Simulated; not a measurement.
Geometry relaxation, with input and output: SiC$_{62}$ (part 1 of 3)

SiC$_{62}$ (defect cell, 63 atoms in the cell), computed with DFT PBE, scalar-relativistic, plane waves, PAW, PAW set soft_1, no spin polarisation.

It belongs to a series of runs on one base structure; here: end point B relaxed.

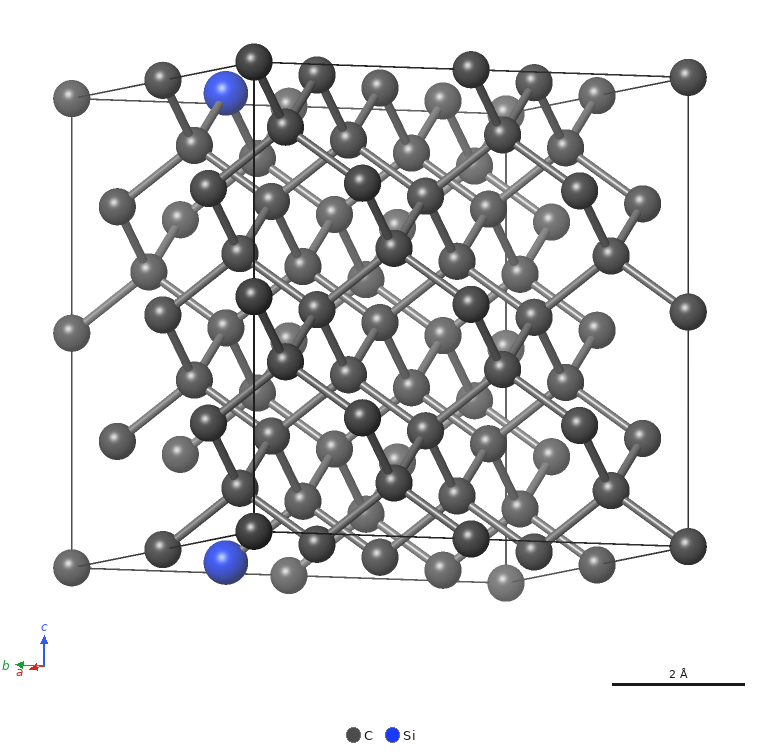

Fig. 1: The starting structure (ball-and-stick view of the cell of the calculation, seen at an oblique angle). An atom can appear more than once, as a periodic image. Near neighbours in the periodic cell (some may lie outside the picture): C has 4 C at 1.55 Å; C has 3 C at 1.55 Å; C has 3 C at 1.55 Å and 1 Si at 1.55 Å; Si has 3 C at 1.55 Å.

Summary:

```tsv
quantity	value
outcome	converged
electrons treated	252
free energy	−16180.2953 eV
Fermi energy	13.577 eV
final volume	363.99 Å³
largest force (length of the vector) at the end	0.010 eV/Å
hardware	4 threads of Arm Neoverse V1, 24 GiB of memory available, shared host
wall time	34 s (CPU time 2.2 min)
peak memory	1.5 GiB
```

Input:
```yaml
crystal:
  lattice:
    - [7.14, 0.0, 0.0]
    - [0.0, 7.14, 0.0]
    - [0.0, 0.0, 7.14]
  atoms:
    - { symbol: C, position: [0.5, 0.0, 0.0] }
    - { symbol: C, position: [0.625, 0.125, 0.125] }
    - { symbol: C, position: [0.75, 0.25, 0.0] }
    - { symbol: C, position: [0.875, 0.375, 0.125] }
    - { symbol: C, position: [0.75, 0.0, 0.25] }
    - { symbol: C, position: [0.875, 0.125, 0.375] }
    - { symbol: C, position: [0.0, 0.0, 0.0] }
    - { symbol: C, position: [0.125, 0.125, 0.125] }
    - { symbol: C, position: [0.25, 0.25, 0.0] }
    - { symbol: C, position: [0.375, 0.375, 0.125] }
    - { symbol: C, position: [0.5, 0.5, 0.0] }
    - { symbol: C, position: [0.625, 0.625, 0.125] }
    - { symbol: Si, position: [0.75, 0.75, 0.0] }
    - { symbol: C, position: [0.25, 0.0, 0.25] }
    - { symbol: C, position: [0.375, 0.125, 0.375] }
    - { symbol: C, position: [0.5, 0.25, 0.25] }
    - { symbol: C, position: [0.625, 0.375, 0.375] }
    - { symbol: C, position: [0.75, 0.5, 0.25] }
    - { symbol: C, position: [0.875, 0.625, 0.375] }
    - { symbol: C, position: [0.5, 0.0, 0.5] }
    - { symbol: C, position: [0.625, 0.125, 0.625] }
    - { symbol: C, position: [0.75, 0.25, 0.5] }
    - { symbol: C, position: [0.875, 0.375, 0.625] }
    - { symbol: C, position: [0.75, 0.0, 0.75] }
    - { symbol: C, position: [0.875, 0.125, 0.875] }
    - { symbol: C, position: [0.0, 0.5, 0.0] }
    - { symbol: C, position: [0.125, 0.625, 0.125] }
    - { symbol: C, position: [0.25, 0.75, 0.0] }
    - { symbol: C, position: [0.375, 0.875, 0.125] }
    - { symbol: C, position: [0.0, 0.25, 0.25] }
    - { symbol: C, position: [0.125, 0.375, 0.375] }
    - { symbol: C, position: [0.25, 0.5, 0.25] }
    - { symbol: C, position: [0.375, 0.625, 0.375] }
    - { symbol: C, position: [0.5, 0.75, 0.25] }
    - { symbol: C, position: [0.625, 0.875, 0.375] }
    - { symbol: C, position: [0.0, 0.0, 0.5] }
    - { symbol: C, position: [0.125, 0.125, 0.625] }
    - { symbol: C, position: [0.25, 0.25, 0.5] }
    - { symbol: C, position: [0.375, 0.375, 0.625] }
    - { symbol: C, position: [0.5, 0.5, 0.5] }
    - { symbol: C, position: [0.625, 0.625, 0.625] }
    - { symbol: C, position: [0.75, 0.75, 0.5] }
    - { symbol: C, position: [0.875, 0.875, 0.625] }
    - { symbol: C, position: [0.25, 0.0, 0.75] }
    - { symbol: C, position: [0.375, 0.125, 0.875] }
    - { symbol: C, position: [0.5, 0.25, 0.75] }
    - { symbol: C, position: [0.625, 0.375, 0.875] }
    - { symbol: C, position: [0.75, 0.5, 0.75] }
    - { symbol: C, position: [0.875, 0.625, 0.875] }
    - { symbol: C, position: [0.0, 0.75, 0.25] }
    - { symbol: C, position: [0.125, 0.875, 0.375] }
    - { symbol: C, position: [0.0, 0.5, 0.5] }
    - { symbol: C, position: [0.125, 0.625, 0.625] }
    - { symbol: C, position: [0.25, 0.75, 0.5] }
    - { symbol: C, position: [0.375, 0.875, 0.625] }
    - { symbol: C, position: [0.0, 0.25, 0.75] }
    - { symbol: C, position: [0.125, 0.375, 0.875] }
    - { symbol: C, position: [0.25, 0.5, 0.75] }
    - { symbol: C, position: [0.375, 0.625, 0.875] }
    - { symbol: C, position: [0.5, 0.75, 0.75] }
    - { symbol: C, position: [0.625, 0.875, 0.875] }
    - { symbol: C, position: [0.0, 0.75, 0.75] }
    - { symbol: C, position: [0.125, 0.875, 0.875] }
basis:
  ecutwfc: 420.0
kpoints:
  mp_grid: { grid: [2, 2, 2] }
hamiltonian:
  xc: pbe
  pseudopotentials: { kind: paw, paw: { folder: soft_1 } }
scf:
  occupations: { method: gaussian, width: 0.05 }
  lower_state_search: "off"
relax:
  f_tol: 0.03
  max_steps: 60
  adjacent_minimum: "off"
```

Run as:
```bash
dft run input.yaml --threads 4 --pin off --max-ram 10240MiB --backend cpu --events-out ev --progress --plain --runs-dir out
```

What the program printed:
```
Engine: dft, aarch64-unknown-linux-gnu
Pseudopotentials: kind: paw
Pseudopotential: C, paw, valence charge 4, recommended cutoff 420 eV (normal), [file]
Pseudopotential: Si, paw, valence charge 4, recommended cutoff 420 eV (normal), [file]
Functional definition: PBE
  parameter kappa = 0.804
  parameter beta = 0.06672455060314922
  exchange = pbe_x(kappa = kappa, mu = beta*pi^2/3)
  correlation = pbe_c(beta = beta)
Crystal: 63 atoms, lattice volume = 363.994 Å³
Basis set: ecut = 420 eV, 7123 PW (Γ), exchange–correlation on 96×96×96 points (8 copies of the dense FFT grid, shifted against one another)
Bands: 189, of which v1, the nominal top of the filled ones, is band 126 counted from 1 (125 counted from 0)
Symmetry: 6 space group operations
Space group: R3m (ITA 160), of the structure as read, at distance tolerance 7.1e-5 Å
k-points: 4 of 8
Non-local potential: C, projectors of the file, l = 0: 2, l = 1: 2, l = 2: 1
Non-local potential: Si, projectors of the file, l = 0: 2, l = 1: 2, l = 2: 1
PAW form: soft (Blöchl's): semilocal exchange-correlation on the pseudo side does not see the compensation charge
PAW one-centre angular grid: C, 110 points (default); XC on 64 Gauss nodes
PAW one-centre angular grid: Si, 110 points (default); XC on 64 Gauss nodes
Initial density: superposition of atomic densities (chi_scale 0.1, normalization cell, long waves kept (reshape's long-wave potential 0.15 eV rms))
Initial wavefunctions: pseudopotential atomic-orbital guess
Functional: x = pbe(κ = 0.804, μ = 0.2195149727645171), c = pbe(β = 0.06672455060314922)
SCF iter   1: F=—  HF=-16193.553264 eV  |F-HF|=—  |Δ(HF+E_count)|=         —  Δρ=1.42e-1  dr2=5.57e1  ethr=3.10e-3  ⟨swp⟩=6.0  Hψ=3425  notcnv=0  defer=68
preconditioner: auto → Resta (q_TF=auto, 2.566 Å⁻¹)  ε∞=4.4  [insulator: Δε(μ)=0.123 eV  Ē_g=16.867 eV  σ=0.050 eV  W_gap=0.66  n_scr=92 (ndim 8)  ℏωp=30.9 eV  f_vac=0.000  D(μ)=7.82/eV (n_scr^D=56)  ε∞_Penn≈4.4]
SCF iter   2: F=—  HF=-16179.499716 eV  |F-HF|=—  |Δ(HF+E_count)|=    1.41e1  Δρ=7.81e-2  dr2=1.74e1  ethr=3.10e-3  ⟨swp⟩=3.0  Hψ=1422  notcnv=0  defer=226
SCF iter   3: F=—  HF=-16173.710851 eV  |F-HF|=—  |Δ(HF+E_count)|=    5.79e0  Δρ=7.40e-3  dr2=1.13e-1  ethr=3.10e-3  ⟨swp⟩=3.2  Hψ=1085  notcnv=0  defer=226
SCF iter   4: F=—  HF=-16173.807472 eV  |F-HF|=—  |Δ(HF+E_count)|=   9.66e-2  Δρ=1.32e-3  dr2=2.98e-3  ethr=4.50e-5  ⟨swp⟩=2.2  Hψ=1401  notcnv=0  defer=229
SCF iter   5: F=—  HF=-16173.812652 eV  |F-HF|=—  |Δ(HF+E_count)|=   5.18e-3  Δρ=1.66e-4  dr2=5.68e-5  ethr=1.18e-6  ⟨swp⟩=2.0  Hψ=1030  notcnv=0  defer=229
SCF iter   6: F=-16173.812746 eV  HF=-16173.812744 eV  |F-HF|=1.02e-6  |Δ(HF+E_count)|=   9.29e-5  Δρ=2.53e-5  dr2=1.21e-6  ethr=8.93e-9  ⟨swp⟩=4.5  Hψ=2080  notcnv=0
SCF 1 converged in 6 iterations: F = -16173.812746 eV  dr2 = 1.21e-6
  greatest PAW one-centre occupation: 0.758 electrons in one spin orbital (limit 2), on the Si atom at site 12 (counted from 0), in its partial waves of l = 0
relax step   1: F+E_penalty+E_count = -16173.81274551 eV  Δ(F+E_penalty+E_count) = +0.000e0 eV  max|allowed force component| = 8.017e0 eV/Å  Δτ_max = 0.0000 Å  (6 SCF iters, dr2 threshold 2.25e-5 eV, accepted)
Initial density: handed on by an earlier stage of this run
Initial wavefunctions: those handed on with the density
iter 1 solved again at ethr=2.96e-4 eV; its pass at ethr=3.10e-3 eV (dr2=7.45e-1 eV) is discarded
SCF iter   1: F=—  HF=-16177.520780 eV  |F-HF|=—  |Δ(HF+E_count)|=         —  Δρ=1.59e-2  dr2=7.37e-1  ethr=2.96e-4  ⟨swp⟩=1.8  Hψ=2794  notcnv=0  defer=227
preconditioner: auto → Resta (q_TF=auto, 2.566 Å⁻¹)  ε∞=4.4  [insulator: Δε(μ)=0.169 eV  Ē_g=16.779 eV  σ=0.050 eV  W_gap=0.67  n_scr=92 (ndim 8)  ℏωp=30.9 eV  f_vac=0.000  D(μ)=7.93/eV (n_scr^D=56)  ε∞_Penn≈4.4]
SCF iter   2: F=—  HF=-16177.338395 eV  |F-HF|=—  |Δ(HF+E_count)|=   1.82e-1  Δρ=7.92e-3  dr2=1.72e-1  ethr=2.92e-4  ⟨swp⟩=3.5  Hψ=824  notcnv=0  defer=227
SCF iter   3: F=—  HF=-16177.282934 eV  |F-HF|=—  |Δ(HF+E_count)|=   5.55e-2  Δρ=5.71e-4  dr2=8.15e-4  ethr=6.83e-5  ⟨swp⟩=3.2  Hψ=982  notcnv=0  defer=227
SCF iter   4: F=—  HF=-16177.284582 eV  |F-HF|=—  |Δ(HF+E_count)|=   1.65e-3  Δρ=1.32e-4  dr2=3.64e-5  ethr=3.23e-7  ⟨swp⟩=2.0  Hψ=1276  notcnv=0  defer=227
iter 5 did not close the SCF: its close was put off for the readings that it lacked (scf_convergence_deferred on its scf_iter line)
SCF iter   5: F=-16177.284590 eV  HF=-16177.284590 eV  |F-HF|=2.68e-7  |Δ(HF+E_count)|=   8.27e-6  Δρ=2.17e-5  dr2=1.38e-6  ethr=1.45e-8  ⟨swp⟩=2.0  Hψ=973  notcnv=0  defer=227
SCF iter   6: F=-16177.284591 eV  HF=-16177.284591 eV  |F-HF|=2.05e-8  |Δ(HF+E_count)|=   6.23e-7  Δρ=3.69e-6  dr2=3.09e-8  ethr=5.46e-10  ⟨swp⟩=1.0  Hψ=1804  notcnv=0
SCF 2 converged in 6 iterations: F = -16177.284591 eV  dr2 = 3.09e-8
  greatest PAW one-centre occupation: 0.693 electrons in one spin orbital (limit 2), on the Si atom at site 12 (counted from 0), in its partial waves of l = 0
relax step   2: F+E_penalty+E_count = -16177.28459070 eV  Δ(F+E_penalty+E_count) = -3.472e0 eV  max|allowed force component| = 5.298e0 eV/Å  Δτ_max = 0.1128 Å  (6 SCF iters, dr2 threshold 1.00e-4 eV, accepted)
SCF iter   1: F=—  HF=-16179.183645 eV  |F-HF|=—  |Δ(HF+E_count)|=         —  Δρ=1.17e-2  dr2=4.33e-1  ethr=1.56e-3  ⟨swp⟩=6.2  Hψ=2252  notcnv=0  defer=88
preconditioner: auto → Resta (q_TF=auto, 2.566 Å⁻¹)  ε∞=4.4  [insulator: Δε(μ)=0.199 eV  Ē_g=16.787 eV  σ=0.050 eV  W_gap=0.83  n_scr=92 (ndim 8)  ℏωp=30.9 eV  f_vac=0.000  D(μ)=10.60/eV (n_scr^D=80)  ε∞_Penn≈4.4]
SCF iter   2: F=—  HF=-16179.074851 eV  |F-HF|=—  |Δ(HF+E_count)|=   1.09e-1  Δρ=5.43e-3  dr2=8.31e-2  ethr=1.72e-4  ⟨swp⟩=2.0  Hψ=998  notcnv=0  defer=209
SCF iter   3: F=—  HF=-16179.050941 eV  |F-HF|=—  |Δ(HF+E_count)|=   2.39e-2  Δρ=6.25e-4  dr2=9.25e-4  ethr=3.30e-5  ⟨swp⟩=2.2  Hψ=923  notcnv=0  defer=209
SCF iter   4: F=—  HF=-16179.050974 eV  |F-HF|=—  |Δ(HF+E_count)|=   3.26e-5  Δρ=1.29e-4  dr2=4.32e-5  ethr=3.67e-7  ⟨swp⟩=2.0  Hψ=1073  notcnv=0  defer=219
iter 5 did not close the SCF: its close was put off for the readings that it lacked (scf_convergence_deferred on its scf_iter line)
SCF iter   5: F=-16179.050989 eV  HF=-16179.050989 eV  |F-HF|=3.26e-7  |Δ(HF+E_count)|=   1.53e-5  Δρ=2.01e-5  dr2=1.59e-6  ethr=1.71e-8  ⟨swp⟩=2.0  Hψ=1058  notcnv=0  defer=219
SCF iter   6: F=-16179.050990 eV  HF=-16179.050990 eV  |F-HF|=1.57e-8  |Δ(HF+E_count)|=   8.00e-7  Δρ=4.20e-6  dr2=5.99e-8  ethr=6.31e-10  ⟨swp⟩=1.0  Hψ=1790  notcnv=0
SCF 3 converged in 6 iterations: F = -16179.050990 eV  dr2 = 5.99e-8
  greatest PAW one-centre occupation: 0.655 electrons in one spin orbital (limit 2), on the C atom at site 48 (counted from 0), in its partial waves of l = 0
relax step   3: F+E_penalty+E_count = -16179.05098980 eV  Δ(F+E_penalty+E_count) = -1.766e0 eV  max|allowed force component| = 2.936e0 eV/Å  Δτ_max = 0.1958 Å  (6 SCF iters, dr2 threshold 1.00e-4 eV, accepted)
SCF iter   1: F=—  HF=-16179.935129 eV  |F-HF|=—  |Δ(HF+E_count)|=         —  Δρ=9.64e-3  dr2=4.00e-1  ethr=1.67e-3  ⟨swp⟩=6.0  Hψ=2113  notcnv=0  defer=103
[...]
preconditioner: auto → Resta (q_TF=auto, 2.566 Å⁻¹)  ε∞=4.4  [insulator: Δε(μ)=0.132 eV  Ē_g=16.781 eV  σ=0.050 eV  W_gap=0.67  n_scr=92 (ndim 8)  ℏωp=30.9 eV  f_vac=0.000  D(μ)=7.75/eV (n_scr^D=32)  ε∞_Penn≈4.4]
  greatest PAW one-centre occupation: 0.654 electrons in one spin orbital (limit 2), on the C atom at site 60 (counted from 0), in its partial waves of l = 0
relax step   4: F+E_penalty+E_count = -16179.83167774 eV  Δ(F+E_penalty+E_count) = -7.807e-1 eV  max|allowed force component| = 1.860e0 eV/Å  Δτ_max = 0.2000 Å  (6 SCF iters, dr2 threshold 1.00e-4 eV, accepted)
preconditioner: auto → Resta (q_TF=auto, 2.566 Å⁻¹)  ε∞=4.4  [insulator: Δε(μ)=0.078 eV  Ē_g=16.792 eV  σ=0.050 eV  W_gap=0.61  n_scr=92 (ndim 8)  ℏωp=30.9 eV  f_vac=0.000  D(μ)=8.95/eV (n_scr^D=56)  ε∞_Penn≈4.4]
  greatest PAW one-centre occupation: 0.651 electrons in one spin orbital (limit 2), on the C atom at site 11 (counted from 0), in its partial waves of l = 0
relax step   5: F+E_penalty+E_count = -16180.25790022 eV  Δ(F+E_penalty+E_count) = -4.262e-1 eV  max|allowed force component| = 3.356e-1 eV/Å  Δτ_max = 0.1956 Å  (6 SCF iters, dr2 threshold 1.00e-4 eV, accepted)
preconditioner: auto → Resta (q_TF=auto, 2.566 Å⁻¹)  ε∞=4.4  [insulator: Δε(μ)=0.078 eV  Ē_g=16.794 eV  σ=0.050 eV  W_gap=0.61  n_scr=92 (ndim 8)  ℏωp=30.9 eV  f_vac=0.000  D(μ)=8.95/eV (n_scr^D=56)  ε∞_Penn≈4.4]
  greatest PAW one-centre occupation: 0.651 electrons in one spin orbital (limit 2), on the C atom at site 60 (counted from 0), in its partial waves of l = 0
relax step   6: F+E_penalty+E_count = -16180.29062410 eV  Δ(F+E_penalty+E_count) = -3.272e-2 eV  max|allowed force component| = 1.358e-1 eV/Å  Δτ_max = 0.0479 Å  (6 SCF iters, dr2 threshold 7.04e-6 eV, accepted)
preconditioner: auto → Resta (q_TF=auto, 2.566 Å⁻¹)  ε∞=4.4  [insulator: Δε(μ)=0.076 eV  Ē_g=16.797 eV  σ=0.050 eV  W_gap=0.61  n_scr=92 (ndim 8)  ℏωp=30.9 eV  f_vac=0.000  D(μ)=9.04/eV (n_scr^D=56)  ε∞_Penn≈4.4]
relax step   7: F+E_penalty+E_count = -16180.29528864 eV  Δ(F+E_penalty+E_count) = -4.665e-3 eV  max|allowed force component| = 8.646e-3 eV/Å  Δτ_max = 0.0081 Å  (6 SCF iters, dr2 threshold 1.15e-6 eV, accepted)
preconditioner: auto → Resta (q_TF=auto, 2.566 Å⁻¹)  ε∞=4.4  [insulator: Δε(μ)=0.077 eV  Ē_g=16.797 eV  σ=0.050 eV  W_gap=0.61  n_scr=92 (ndim 8)  ℏωp=30.9 eV  f_vac=0.000  D(μ)=8.99/eV (n_scr^D=56)  ε∞_Penn≈4.4]
  greatest PAW one-centre occupation: 0.651 electrons in one spin orbital (limit 2), on the C atom at site 48 (counted from 0), in its partial waves of l = 0
relax step   8: F+E_penalty+E_count = -16180.29528864 eV  Δ(F+E_penalty+E_count) = -1.201e-10 eV  max|allowed force component| = 8.644e-3 eV/Å  Δτ_max = 0.0000 Å  (7 SCF iters, accepted)
```

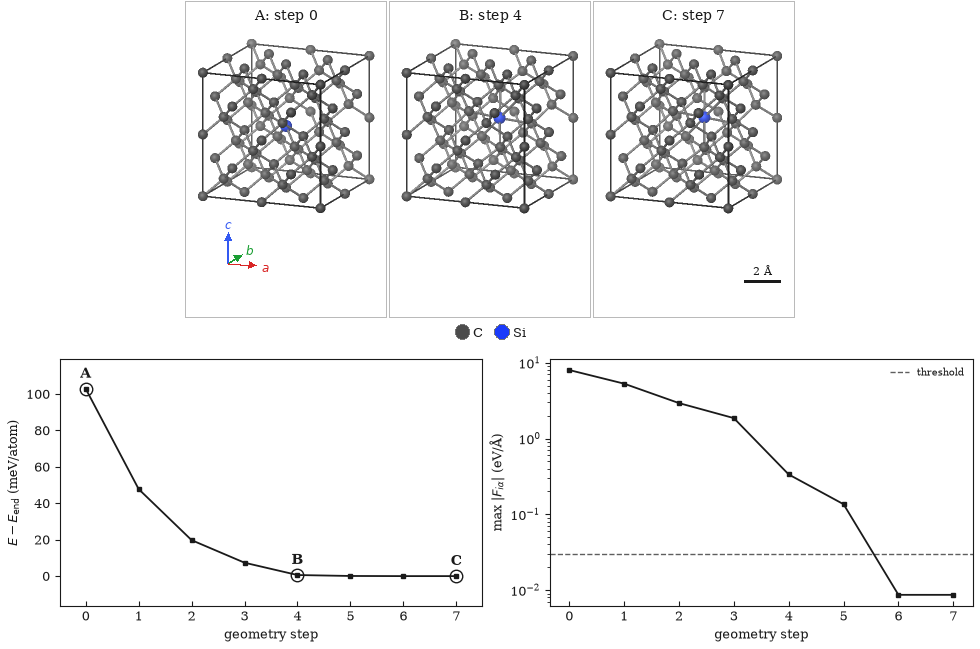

Fig. 2: Frames of the relaxation (ball-and-stick view of the cell of the calculation (origin shifted), seen slightly off an axis) above the curves, on which the letters mark them (the first geometry is step 0 here and step 1 in the log).

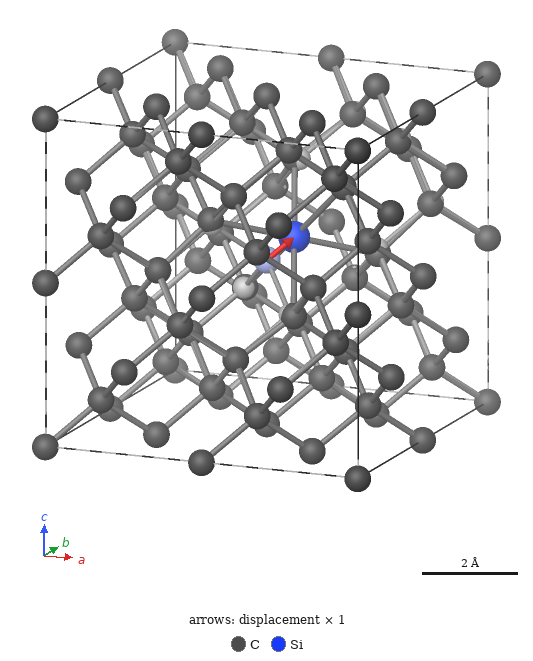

Fig. 3: Start (faint) and end (solid) with the displacements as red arrows, at true length (ball-and-stick view of the cell of the calculation (origin shifted), seen slightly off an axis). The atom that moves furthest is Si13 (0.76 Å). Largest moves by element: Si 0.76 Å, C 0.11 Å. The cell doesn't change. Distances before and after: C5–Si13 2.524 → 1.989 Å, C12–Si13 1.546 → 1.988 Å, C12–C18 1.546 → 1.518 Å, C10–C11 1.546 → 1.571 Å. Among the angles that change: C12–Si13–C49 109.5° → 85.0°, Si13–C61–C60 109.5° → 125.0°, C1–C61–Si13 109.5° → 98.6°. After 7 geometry steps the energy has fallen by 103 meV per atom. Largest force component: 8 eV/Å at the start, 0.0086 eV/Å at the end. (Atoms are counted from 1 in the order of the input.)

```
Free energy (F): -16180.295289 eV
Harris-Foulkes:  -16180.295289 eV  (|F-HF|=0.00e0)
Internal energy: -16180.284050 eV  (E = F + TS)
E sigma→0 (E₀):  -16180.289669 eV
Entropy (-TS):   -0.011239 eV (-0.178 meV/atom)
Fermi energy:    13.576817 eV
--- Per-component energies (eV) ---
  E_band       = 1100.944145
  E_kinetic    = 5617.072518
  E_local      = -3598.229331  (includes V_loc(G=0)·N_el)
  E_nonlocal   = 1446.107139
  E_hartree    = 908.447637
  E_xc         = -3016.228345
  E_vxc        = -3703.458327  (∫ρ·V_xc dr)
  E_paw        = -6708.683246  (= ΣΔE_a)
  E_vpaw       = -477.444489  (= ΣTr[D̂ρ^β])
  E_aug_tail   = 0.001358  (compensation charges beyond the density's cutoff)
  E_ewald      = -10828.771779
  E_smearing   = -0.011239  (= −TS)
  E_closure    = -0.000000  (closes the sum)
  Σ components = -16180.295289   (vs F -16180.295289, Δ=0.00e0)
```
